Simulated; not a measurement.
BClF$_{3}$: molecular dynamics (part 1 of 5)

BClF$_{3}$, multiplicity 2, computed with UKS PBE/def2-SVP.

It belongs to a series of runs on one base structure; here: dynamics from the highest image of the converged band.

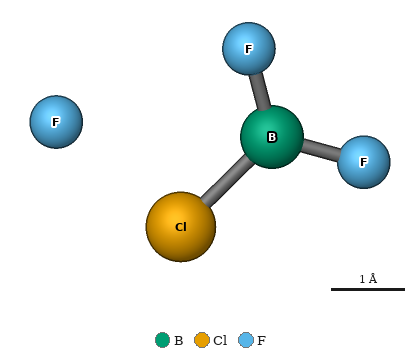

*The structure as given in the input (ball-and-stick view, seen at a tilt).*

## Input file
```yaml
crystal:
  periodic: [false, false, false]
  atoms:
    - { symbol: B, position_ang: [-0.232442, 0.068877, 0.331459] }
    - { symbol: Cl, position_ang: [-0.476735, -1.011626, 1.721339] }
    - { symbol: F, position_ang: [0.723964, 0.963237, 0.33052] }
    - { symbol: F, position_ang: [-1.040825, -0.065181, -0.702297] }
    - { symbol: F, position_ang: [1.026039, 0.044692, 3.018982] }
magnetization:
  spin_polarized: true
  initial_magnetization: 1
basis:
  gaussian: { orbitals: def2-SVP }
hamiltonian:
  xc: pbe
md:
  timestep: 0.5
  n_steps: 200
  ensemble: nve
  temperature: 100.0
  initial_velocities: maxwell_boltzmann
  seed: 3203
```

Hardware: 2 threads of Arm Neoverse V1, 24 GiB of memory available, shared host.

Launched with:
```bash
dft run input.yaml --threads 2 --pin off --max-ram 3072MiB --backend cpu --events-out ev --progress --plain --runs-dir out
```

## The program's output
```
Engine: dft, aarch64-unknown-linux-gnu
Functional definition: PBE
  parameter kappa = 0.804
  parameter beta = 0.06672455060314922
  exchange = pbe_x(kappa = kappa, mu = beta*pi^2/3)
  correlation = pbe_c(beta = beta)
793 factors; their error is unknown
mean field evaluation 1: about -21320.0551 eV, gradient 3.9e1 eV
mean field evaluation 2: about -21059.5849 eV, gradient 1.6e2 eV
mean field evaluation 4: about -21325.5947 eV, gradient 1.5e1 eV
mean field evaluation 8: about -21326.3313 eV, gradient 1.2e0 eV
mean field evaluation 16: about -21326.2935 eV, gradient 1.6e-3 eV
mean field evaluation 32: about -21325.3121 eV, gradient 2.2e0 eV
mean field -21326.29345157 eV, -783.7268288643 hartree, gradient 1.9e-5 eV, S^2 0.751210; 4 other end points of the search recorded, 0 dependent functions left out
the calculation of the forces begins
reference -21326.29347461 eV, -783.7268297112 hartree; 25, 24 occupied and 49, 50 virtual orbitals, 793 factors
md step     0: t =     0.00 fs  T =   100.0 K  F+E_penalty+E_count = -21326.29345157 eV  E_kin = 0.038778 eV  conserved = -21326.25467357 eV  (84 SCF iters)
these checks for a lower state are left out or cut short: starts, cluster_reference, orbital_swaps, neighbouring_geometries, increment
793 factors; their error is unknown
mean field -21326.29314266 eV, -783.7268175121 hartree, gradient 1.5e-5 eV, S^2 0.751211; 0 other end points of the search recorded, 0 dependent functions left out
the calculation of the forces begins
reference -21326.29316571 eV, -783.7268183591 hartree; 25, 24 occupied and 49, 50 virtual orbitals, 793 factors
md step     1: t =     0.50 fs  T =    99.2 K  F+E_penalty+E_count = -21326.29314266 eV  E_kin = 0.038469 eV  conserved = -21326.25467374 eV  (29 SCF iters)
[... from here on the SCF iterations and repeated set-up lines of each step are left out, up to the last step ...]
md step     2: t =     1.00 fs  T =    96.8 K  F+E_penalty+E_count = -21326.29219105 eV  E_kin = 0.037520 eV  conserved = -21326.25467131 eV  (30 SCF iters)
md step     3: t =     1.50 fs  T =    92.8 K  F+E_penalty+E_count = -21326.29064016 eV  E_kin = 0.035974 eV  conserved = -21326.25466632 eV  (30 SCF iters)
md step     4: t =     2.00 fs  T =    87.5 K  F+E_penalty+E_count = -21326.28857368 eV  E_kin = 0.033915 eV  conserved = -21326.25465904 eV  (29 SCF iters)
md step     5: t =     2.50 fs  T =    81.1 K  F+E_penalty+E_count = -21326.28611139 eV  E_kin = 0.031461 eV  conserved = -21326.25464992 eV  (30 SCF iters)
md step     6: t =     3.00 fs  T =    74.2 K  F+E_penalty+E_count = -21326.28340158 eV  E_kin = 0.028762 eV  conserved = -21326.25463962 eV  (30 SCF iters)
md step     7: t =     3.50 fs  T =    67.0 K  F+E_penalty+E_count = -21326.28061053 eV  E_kin = 0.025982 eV  conserved = -21326.25462895 eV  (28 SCF iters)
md step     8: t =     4.00 fs  T =    60.1 K  F+E_penalty+E_count = -21326.27790967 eV  E_kin = 0.023291 eV  conserved = -21326.25461877 eV  (29 SCF iters)
md step     9: t =     4.50 fs  T =    53.8 K  F+E_penalty+E_count = -21326.27546186 eV  E_kin = 0.020852 eV  conserved = -21326.25461009 eV  (27 SCF iters)
md step    10: t =     5.00 fs  T =    48.5 K  F+E_penalty+E_count = -21326.27340715 eV  E_kin = 0.018804 eV  conserved = -21326.25460349 eV  (24 SCF iters)
md step    11: t =     5.50 fs  T =    44.5 K  F+E_penalty+E_count = -21326.27185123 eV  E_kin = 0.017252 eV  conserved = -21326.25459963 eV  (24 SCF iters)
md step    12: t =     6.00 fs  T =    41.9 K  F+E_penalty+E_count = -21326.27085596 eV  E_kin = 0.016257 eV  conserved = -21326.25459887 eV  (24 SCF iters)
md step    13: t =     6.50 fs  T =    40.8 K  F+E_penalty+E_count = -21326.27043421 eV  E_kin = 0.015833 eV  conserved = -21326.25460122 eV  (24 SCF iters)
md step    14: t =     7.00 fs  T =    41.1 K  F+E_penalty+E_count = -21326.27054951 eV  E_kin = 0.015943 eV  conserved = -21326.25460637 eV  (26 SCF iters)
md step    15: t =     7.50 fs  T =    42.6 K  F+E_penalty+E_count = -21326.27112038 eV  E_kin = 0.016507 eV  conserved = -21326.25461377 eV  (27 SCF iters)
md step    16: t =     8.00 fs  T =    44.9 K  F+E_penalty+E_count = -21326.27202900 eV  E_kin = 0.017406 eV  conserved = -21326.25462269 eV  (27 SCF iters)
md step    17: t =     8.50 fs  T =    47.7 K  F+E_penalty+E_count = -21326.27313316 eV  E_kin = 0.018501 eV  conserved = -21326.25463224 eV  (28 SCF iters)
md step    18: t =     9.00 fs  T =    50.6 K  F+E_penalty+E_count = -21326.27428021 eV  E_kin = 0.019639 eV  conserved = -21326.25464150 eV  (27 SCF iters)
md step    19: t =     9.50 fs  T =    53.3 K  F+E_penalty+E_count = -21326.27532146 eV  E_kin = 0.020672 eV  conserved = -21326.25464964 eV  (28 SCF iters)
md step    20: t =    10.00 fs  T =    55.4 K  F+E_penalty+E_count = -21326.27612558 eV  E_kin = 0.021470 eV  conserved = -21326.25465597 eV  (28 SCF iters)
md step    21: t =    10.50 fs  T =    56.6 K  F+E_penalty+E_count = -21326.27658968 eV  E_kin = 0.021930 eV  conserved = -21326.25465998 eV  (28 SCF iters)
md step    22: t =    11.00 fs  T =    56.7 K  F+E_penalty+E_count = -21326.27664714 eV  E_kin = 0.021986 eV  conserved = -21326.25466144 eV  (28 SCF iters)
md step    23: t =    11.50 fs  T =    55.7 K  F+E_penalty+E_count = -21326.27627181 eV  E_kin = 0.021611 eV  conserved = -21326.25466031 eV  (28 SCF iters)
md step    24: t =    12.00 fs  T =    53.7 K  F+E_penalty+E_count = -21326.27547831 eV  E_kin = 0.020821 eV  conserved = -21326.25465683 eV  (28 SCF iters)
md step    25: t =    12.50 fs  T =    50.7 K  F+E_penalty+E_count = -21326.27431892 eV  E_kin = 0.019668 eV  conserved = -21326.25465138 eV  (28 SCF iters)
md step    26: t =    13.00 fs  T =    47.0 K  F+E_penalty+E_count = -21326.27287745 eV  E_kin = 0.018233 eV  conserved = -21326.25464448 eV  (28 SCF iters)
md step    27: t =    13.50 fs  T =    42.9 K  F+E_penalty+E_count = -21326.27126106 eV  E_kin = 0.016624 eV  conserved = -21326.25463675 eV  (29 SCF iters)
md step    28: t =    14.00 fs  T =    38.6 K  F+E_penalty+E_count = -21326.26959076 eV  E_kin = 0.014962 eV  conserved = -21326.25462879 eV  (28 SCF iters)
md step    29: t =    14.50 fs  T =    34.5 K  F+E_penalty+E_count = -21326.26799157 eV  E_kin = 0.013370 eV  conserved = -21326.25462121 eV  (27 SCF iters)
md step    30: t =    15.00 fs  T =    30.9 K  F+E_penalty+E_count = -21326.26658300 eV  E_kin = 0.011968 eV  conserved = -21326.25461453 eV  (27 SCF iters)
md step    31: t =    15.50 fs  T =    28.0 K  F+E_penalty+E_count = -21326.26547064 eV  E_kin = 0.010861 eV  conserved = -21326.25460921 eV  (24 SCF iters)
md step    32: t =    16.00 fs  T =    26.1 K  F+E_penalty+E_count = -21326.26473928 eV  E_kin = 0.010134 eV  conserved = -21326.25460554 eV  (25 SCF iters)
md step    33: t =    16.50 fs  T =    25.4 K  F+E_penalty+E_count = -21326.26444783 eV  E_kin = 0.009844 eV  conserved = -21326.25460368 eV  (25 SCF iters)
md step    34: t =    17.00 fs  T =    25.8 K  F+E_penalty+E_count = -21326.26462627 eV  E_kin = 0.010023 eV  conserved = -21326.25460369 eV  (24 SCF iters)
md step    35: t =    17.50 fs  T =    27.5 K  F+E_penalty+E_count = -21326.26527468 eV  E_kin = 0.010669 eV  conserved = -21326.25460552 eV  (25 SCF iters)
md step    36: t =    18.00 fs  T =    30.3 K  F+E_penalty+E_count = -21326.26636405 eV  E_kin = 0.011755 eV  conserved = -21326.25460901 eV  (25 SCF iters)
md step    37: t =    18.50 fs  T =    34.1 K  F+E_penalty+E_count = -21326.26783885 eV  E_kin = 0.013225 eV  conserved = -21326.25461392 eV  (24 SCF iters)
md step    38: t =    19.00 fs  T =    38.7 K  F+E_penalty+E_count = -21326.26962107 eV  E_kin = 0.015001 eV  conserved = -21326.25461992 eV  (27 SCF iters)
md step    39: t =    19.50 fs  T =    43.8 K  F+E_penalty+E_count = -21326.27161523 eV  E_kin = 0.016989 eV  conserved = -21326.25462659 eV  (30 SCF iters)
md step    40: t =    20.00 fs  T =    49.2 K  F+E_penalty+E_count = -21326.27371443 eV  E_kin = 0.019081 eV  conserved = -21326.25463347 eV  (30 SCF iters)
md step    41: t =    20.50 fs  T =    54.6 K  F+E_penalty+E_count = -21326.27580711 eV  E_kin = 0.021167 eV  conserved = -21326.25464035 eV  (30 SCF iters)
md step    42: t =    21.00 fs  T =    59.7 K  F+E_penalty+E_count = -21326.27778323 eV  E_kin = 0.023137 eV  conserved = -21326.25464672 eV  (29 SCF iters)
md step    43: t =    21.50 fs  T =    64.2 K  F+E_penalty+E_count = -21326.27954121 eV  E_kin = 0.024889 eV  conserved = -21326.25465218 eV  (30 SCF iters)
md step    44: t =    22.00 fs  T =    67.9 K  F+E_penalty+E_count = -21326.28099411 eV  E_kin = 0.026338 eV  conserved = -21326.25465640 eV  (29 SCF iters)
md step    45: t =    22.50 fs  T =    70.7 K  F+E_penalty+E_count = -21326.28207495 eV  E_kin = 0.027416 eV  conserved = -21326.25465910 eV  (30 SCF iters)
md step    46: t =    23.00 fs  T =    72.4 K  F+E_penalty+E_count = -21326.28274101 eV  E_kin = 0.028081 eV  conserved = -21326.25466011 eV  (30 SCF iters)
md step    47: t =    23.50 fs  T =    73.0 K  F+E_penalty+E_count = -21326.28297675 eV  E_kin = 0.028317 eV  conserved = -21326.25465935 eV  (29 SCF iters)
md step    48: t =    24.00 fs  T =    72.6 K  F+E_penalty+E_count = -21326.28279490 eV  E_kin = 0.028138 eV  conserved = -21326.25465685 eV  (30 SCF iters)
md step    49: t =    24.50 fs  T =    71.1 K  F+E_penalty+E_count = -21326.28223578 eV  E_kin = 0.027583 eV  conserved = -21326.25465279 eV  (29 SCF iters)
md step    50: t =    25.00 fs  T =    68.9 K  F+E_penalty+E_count = -21326.28136441 eV  E_kin = 0.026717 eV  conserved = -21326.25464746 eV  (30 SCF iters)
md step    51: t =    25.50 fs  T =    66.1 K  F+E_penalty+E_count = -21326.28026574 eV  E_kin = 0.025625 eV  conserved = -21326.25464117 eV  (29 SCF iters)
md step    52: t =    26.00 fs  T =    62.9 K  F+E_penalty+E_count = -21326.27903844 eV  E_kin = 0.024404 eV  conserved = -21326.25463461 eV  (30 SCF iters)
md step    53: t =    26.50 fs  T =    59.7 K  F+E_penalty+E_count = -21326.27778648 eV  E_kin = 0.023158 eV  conserved = -21326.25462823 eV  (30 SCF iters)
md step    54: t =    27.00 fs  T =    56.7 K  F+E_penalty+E_count = -21326.27661086 eV  E_kin = 0.021988 eV  conserved = -21326.25462258 eV  (29 SCF iters)
md step    55: t =    27.50 fs  T =    54.1 K  F+E_penalty+E_count = -21326.27560090 eV  E_kin = 0.020983 eV  conserved = -21326.25461815 eV  (29 SCF iters)
md step    56: t =    28.00 fs  T =    52.1 K  F+E_penalty+E_count = -21326.27482640 eV  E_kin = 0.020211 eV  conserved = -21326.25461534 eV  (29 SCF iters)
md step    57: t =    28.50 fs  T =    50.8 K  F+E_penalty+E_count = -21326.27433137 eV  E_kin = 0.019717 eV  conserved = -21326.25461440 eV  (29 SCF iters)
md step    58: t =    29.00 fs  T =    50.3 K  F+E_penalty+E_count = -21326.27413013 eV  E_kin = 0.019515 eV  conserved = -21326.25461542 eV  (85 SCF iters)
md step    59: t =    29.50 fs  T =    50.5 K  F+E_penalty+E_count = -21326.27420607 eV  E_kin = 0.019588 eV  conserved = -21326.25461830 eV  (28 SCF iters)
md step    60: t =    30.00 fs  T =    51.3 K  F+E_penalty+E_count = -21326.27451343 eV  E_kin = 0.019891 eV  conserved = -21326.25462270 eV  (28 SCF iters)
md step    61: t =    30.50 fs  T =    52.5 K  F+E_penalty+E_count = -21326.27498209 eV  E_kin = 0.020354 eV  conserved = -21326.25462821 eV  (28 SCF iters)
md step    62: t =    31.00 fs  T =    53.9 K  F+E_penalty+E_count = -21326.27552450 eV  E_kin = 0.020890 eV  conserved = -21326.25463426 eV  (29 SCF iters)
md step    63: t =    31.50 fs  T =    55.2 K  F+E_penalty+E_count = -21326.27604463 eV  E_kin = 0.021404 eV  conserved = -21326.25464024 eV  (29 SCF iters)
md step    64: t =    32.00 fs  T =    56.2 K  F+E_penalty+E_count = -21326.27644763 eV  E_kin = 0.021802 eV  conserved = -21326.25464553 eV  (28 SCF iters)
md step    65: t =    32.50 fs  T =    56.7 K  F+E_penalty+E_count = -21326.27664940 eV  E_kin = 0.022000 eV  conserved = -21326.25464960 eV  (28 SCF iters)
md step    66: t =    33.00 fs  T =    56.6 K  F+E_penalty+E_count = -21326.27658511 eV  E_kin = 0.021933 eV  conserved = -21326.25465203 eV  (28 SCF iters)
md step    67: t =    33.50 fs  T =    55.6 K  F+E_penalty+E_count = -21326.27621583 eV  E_kin = 0.021563 eV  conserved = -21326.25465256 eV  (28 SCF iters)
md step    68: t =    34.00 fs  T =    53.8 K  F+E_penalty+E_count = -21326.27553264 eV  E_kin = 0.020882 eV  conserved = -21326.25465111 eV  (28 SCF iters)
md step    69: t =    34.50 fs  T =    51.3 K  F+E_penalty+E_count = -21326.27455787 eV  E_kin = 0.019910 eV  conserved = -21326.25464779 eV  (28 SCF iters)
md step    70: t =    35.00 fs  T =    48.2 K  F+E_penalty+E_count = -21326.27334345 eV  E_kin = 0.018701 eV  conserved = -21326.25464294 eV  (28 SCF iters)
md step    71: t =    35.50 fs  T =    44.7 K  F+E_penalty+E_count = -21326.27196629 eV  E_kin = 0.017329 eV  conserved = -21326.25463687 eV  (29 SCF iters)
md step    72: t =    36.00 fs  T =    41.0 K  F+E_penalty+E_count = -21326.27052191 eV  E_kin = 0.015892 eV  conserved = -21326.25463016 eV  (28 SCF iters)
md step    73: t =    36.50 fs  T =    37.4 K  F+E_penalty+E_count = -21326.26911598 eV  E_kin = 0.014493 eV  conserved = -21326.25462339 eV  (29 SCF iters)
md step    74: t =    37.00 fs  T =    34.1 K  F+E_penalty+E_count = -21326.26785526 eV  E_kin = 0.013238 eV  conserved = -21326.25461714 eV  (27 SCF iters)
md step    75: t =    37.50 fs  T =    31.5 K  F+E_penalty+E_count = -21326.26683857 eV  E_kin = 0.012227 eV  conserved = -21326.25461195 eV  (24 SCF iters)
md step    76: t =    38.00 fs  T =    29.8 K  F+E_penalty+E_count = -21326.26614865 eV  E_kin = 0.011540 eV  conserved = -21326.25460824 eV  (24 SCF iters)
md step    77: t =    38.50 fs  T =    29.0 K  F+E_penalty+E_count = -21326.26584546 eV  E_kin = 0.011239 eV  conserved = -21326.25460624 eV  (25 SCF iters)
md step    78: t =    39.00 fs  T =    29.3 K  F+E_penalty+E_count = -21326.26596167 eV  E_kin = 0.011356 eV  conserved = -21326.25460611 eV  (24 SCF iters)
md step    79: t =    39.50 fs  T =    30.7 K  F+E_penalty+E_count = -21326.26650045 eV  E_kin = 0.011893 eV  conserved = -21326.25460781 eV  (25 SCF iters)
md step    80: t =    40.00 fs  T =    33.1 K  F+E_penalty+E_count = -21326.26743578 eV  E_kin = 0.012825 eV  conserved = -21326.25461116 eV  (27 SCF iters)
md step    81: t =    40.50 fs  T =    36.4 K  F+E_penalty+E_count = -21326.26871497 eV  E_kin = 0.014099 eV  conserved = -21326.25461585 eV  (28 SCF iters)
md step    82: t =    41.00 fs  T =    40.3 K  F+E_penalty+E_count = -21326.27026326 eV  E_kin = 0.015642 eV  conserved = -21326.25462153 eV  (29 SCF iters)
md step    83: t =    41.50 fs  T =    44.8 K  F+E_penalty+E_count = -21326.27198975 eV  E_kin = 0.017362 eV  conserved = -21326.25462775 eV  (30 SCF iters)
md step    84: t =    42.00 fs  T =    49.4 K  F+E_penalty+E_count = -21326.27379436 eV  E_kin = 0.019160 eV  conserved = -21326.25463411 eV  (30 SCF iters)
md step    85: t =    42.50 fs  T =    54.0 K  F+E_penalty+E_count = -21326.27557498 eV  E_kin = 0.020935 eV  conserved = -21326.25464014 eV  (30 SCF iters)
md step    86: t =    43.00 fs  T =    58.3 K  F+E_penalty+E_count = -21326.27723454 eV  E_kin = 0.022589 eV  conserved = -21326.25464546 eV  (30 SCF iters)
md step    87: t =    43.50 fs  T =    62.0 K  F+E_penalty+E_count = -21326.27868723 eV  E_kin = 0.024038 eV  conserved = -21326.25464973 eV  (30 SCF iters)
md step    88: t =    44.00 fs  T =    65.0 K  F+E_penalty+E_count = -21326.27986384 eV  E_kin = 0.025211 eV  conserved = -21326.25465271 eV  (29 SCF iters)
md step    89: t =    44.50 fs  T =    67.2 K  F+E_penalty+E_count = -21326.28071577 eV  E_kin = 0.026061 eV  conserved = -21326.25465436 eV  (30 SCF iters)
md step    90: t =    45.00 fs  T =    68.5 K  F+E_penalty+E_count = -21326.28121714 eV  E_kin = 0.026563 eV  conserved = -21326.25465442 eV  (30 SCF iters)
md step    91: t =    45.50 fs  T =    68.9 K  F+E_penalty+E_count = -21326.28136641 eV  E_kin = 0.026713 eV  conserved = -21326.25465301 eV  (30 SCF iters)
md step    92: t =    46.00 fs  T =    68.4 K  F+E_penalty+E_count = -21326.28118549 eV  E_kin = 0.026535 eV  conserved = -21326.25465024 eV  (29 SCF iters)
md step    93: t =    46.50 fs  T =    67.2 K  F+E_penalty+E_count = -21326.28071808 eV  E_kin = 0.026072 eV  conserved = -21326.25464633 eV  (30 SCF iters)
md step    94: t =    47.00 fs  T =    65.5 K  F+E_penalty+E_count = -21326.28002643 eV  E_kin = 0.025385 eV  conserved = -21326.25464154 eV  (30 SCF iters)
md step    95: t =    47.50 fs  T =    63.3 K  F+E_penalty+E_count = -21326.27918725 eV  E_kin = 0.024551 eV  conserved = -21326.25463621 eV  (30 SCF iters)
md step    96: t =    48.00 fs  T =    61.0 K  F+E_penalty+E_count = -21326.27828644 eV  E_kin = 0.023656 eV  conserved = -21326.25463062 eV  (29 SCF iters)
md step    97: t =    48.50 fs  T =    58.8 K  F+E_penalty+E_count = -21326.27741355 eV  E_kin = 0.022788 eV  conserved = -21326.25462518 eV  (29 SCF iters)
md step    98: t =    49.00 fs  T =    56.8 K  F+E_penalty+E_count = -21326.27665553 eV  E_kin = 0.022035 eV  conserved = -21326.25462029 eV  (26 SCF iters)
md step    99: t =    49.50 fs  T =    55.4 K  F+E_penalty+E_count = -21326.27609055 eV  E_kin = 0.021474 eV  conserved = -21326.25461637 eV  (24 SCF iters)
md step   100: t =    50.00 fs  T =    54.6 K  F+E_penalty+E_count = -21326.27578211 eV  E_kin = 0.021168 eV  conserved = -21326.25461372 eV  (24 SCF iters)
md step   101: t =    50.50 fs  T =    54.6 K  F+E_penalty+E_count = -21326.27577379 eV  E_kin = 0.021161 eV  conserved = -21326.25461256 eV  (24 SCF iters)
md step   102: t =    51.00 fs  T =    55.4 K  F+E_penalty+E_count = -21326.27608516 eV  E_kin = 0.021472 eV  conserved = -21326.25461307 eV  (24 SCF iters)
md step   103: t =    51.50 fs  T =    57.0 K  F+E_penalty+E_count = -21326.27670898 eV  E_kin = 0.022094 eV  conserved = -21326.25461532 eV  (24 SCF iters)
md step   104: t =    52.00 fs  T =    59.3 K  F+E_penalty+E_count = -21326.27761023 eV  E_kin = 0.022991 eV  conserved = -21326.25461920 eV  (27 SCF iters)
md step   105: t =    52.50 fs  T =    62.2 K  F+E_penalty+E_count = -21326.27872724 eV  E_kin = 0.024103 eV  conserved = -21326.25462460 eV  (27 SCF iters)
md step   106: t =    53.00 fs  T =    65.4 K  F+E_penalty+E_count = -21326.27997452 eV  E_kin = 0.025343 eV  conserved = -21326.25463119 eV  (27 SCF iters)
md step   107: t =    53.50 fs  T =    68.6 K  F+E_penalty+E_count = -21326.28124799 eV  E_kin = 0.026609 eV  conserved = -21326.25463854 eV  (29 SCF iters)
md step   108: t =    54.00 fs  T =    71.7 K  F+E_penalty+E_count = -21326.28243189 eV  E_kin = 0.027786 eV  conserved = -21326.25464613 eV  (29 SCF iters)
md step   109: t =    54.50 fs  T =    74.1 K  F+E_penalty+E_count = -21326.28340710 eV  E_kin = 0.028754 eV  conserved = -21326.25465338 eV  (27 SCF iters)
md step   110: t =    55.00 fs  T =    75.8 K  F+E_penalty+E_count = -21326.28406045 eV  E_kin = 0.029401 eV  conserved = -21326.25465968 eV  (29 SCF iters)
md step   111: t =    55.50 fs  T =    76.4 K  F+E_penalty+E_count = -21326.28429425 eV  E_kin = 0.029630 eV  conserved = -21326.25466448 eV  (29 SCF iters)
md step   112: t =    56.00 fs  T =    75.7 K  F+E_penalty+E_count = -21326.28403526 eV  E_kin = 0.029368 eV  conserved = -21326.25466726 eV  (29 SCF iters)
md step   113: t =    56.50 fs  T =    73.7 K  F+E_penalty+E_count = -21326.28324248 eV  E_kin = 0.028575 eV  conserved = -21326.25466768 eV  (29 SCF iters)
```

Run time: the PBE/def2-SVP dynamics run behind this (5 atoms in its input) needed 4.7 min (wall time) on 2 threads of Arm Neoverse V1. The machine was shared with other jobs. The program was a development build.
